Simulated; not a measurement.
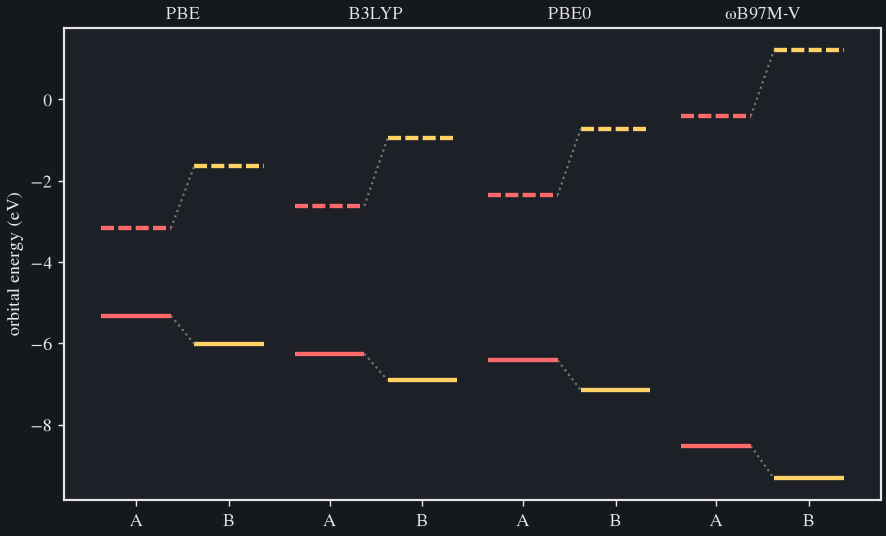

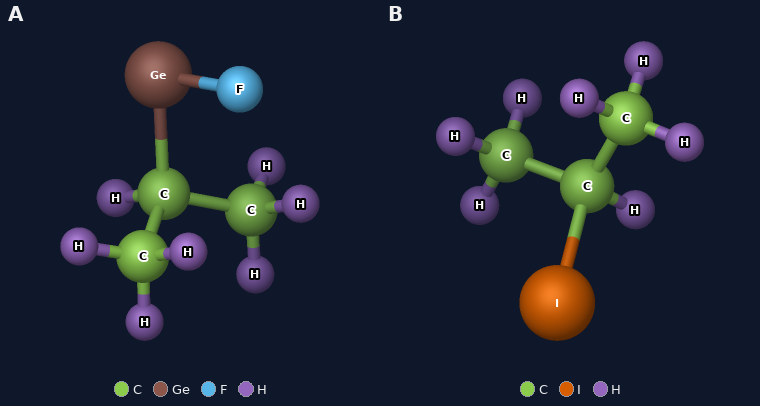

One change: A, C₃H₇FGe (SMILES C[CH](C)[Ge][F]), becomes B, C₃H₇I (SMILES CC(C)I). GeF (bound through Ge) on C is replaced by I. HOMO (solid) and LUMO (dashed) computed in def2-TZVPP at PBE0-D4/def2-TZVP geometries, both minima by their frequencies, gas phase. Empty levels above zero depend strongly on the basis.

Q: What does the change do to HOMO and LUMO?

A: PBE: the HOMO falls by 0.69 eV, the LUMO rises by 1.53 eV, and the separation goes from 2.16 to 4.37 eV. B3LYP: the HOMO falls by 0.65 eV, the LUMO rises by 1.66 eV, and the separation goes from 3.64 to 5.95 eV. PBE0: the HOMO falls by 0.73 eV, the LUMO rises by 1.64 eV, and the separation goes from 4.06 to 6.43 eV. ωB97M-V: the HOMO falls by 0.80 eV, the LUMO rises by 1.63 eV, and the separation goes from 8.12 to 10.55 eV.

Q: Do the functionals agree on the effect?

A: They agree on the direction for both levels; the HOMO shift lies between −0.80 and −0.65 eV and the LUMO shift between 1.53 and 1.66 eV, while the separations themselves differ by up to 6.2 eV between functionals.

Note: core potentials past krypton; spin-orbit coupling is left out, and with I it can shift these values; one conformer of each flexible molecule.
